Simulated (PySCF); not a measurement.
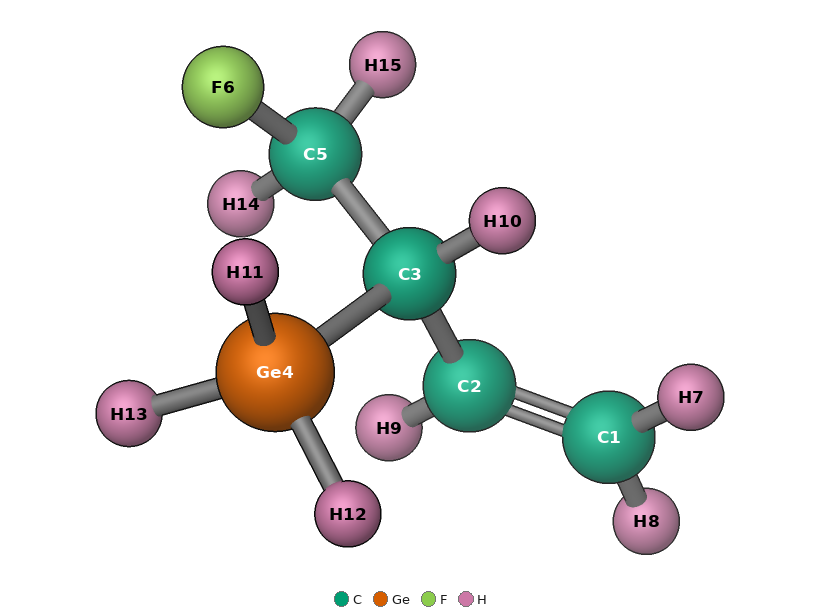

The computed structure is the end point of a GFN2-xTB optimisation. No frequency run is at hand to confirm it as a minimum. Properties computed with B3LYP/pcJ-1 (pcSseg-1 on Ge) indirect spin-spin coupling, non-relativistic, gas phase (PySCF 2.14.0). Isotopes: 13C, 19F, 1H.

Give the spin–spin coupling constants of these pairs, with the number of bonds between them: C5/F6, C3/F6, F6/H15, F6/H14, C2/F6, F6/H10.

```json
{"pair": "C5, F6", "bonds apart": "1", "J (Hz)": "−207.9"}
{"pair": "C3, F6", "bonds apart": "2", "J (Hz)": "28.6"}
{"pair": "F6, H15", "bonds apart": "2", "J (Hz)": "59.5"}
{"pair": "F6, H14", "bonds apart": "2", "J (Hz)": "50.1"}
{"pair": "C2, F6", "bonds apart": "3", "J (Hz)": "12.9"}
{"pair": "F6, H10", "bonds apart": "3", "J (Hz)": "−2.5"}
```

Density functionals are unreliable for couplings to fluorine, so those rows may be far off.

The geometry is semi-empirical. Around Ge such bond lengths and angles can be off by a tenth of an ångström or more and by several degrees, and values that hang on the shape move with them.

The PySCF run behind this (15 atoms in its input) took 2.3 min of wall time on one thread of Arm Neoverse N1, with a peak memory of 1.1 GiB. The host was shared, so the time is rough.
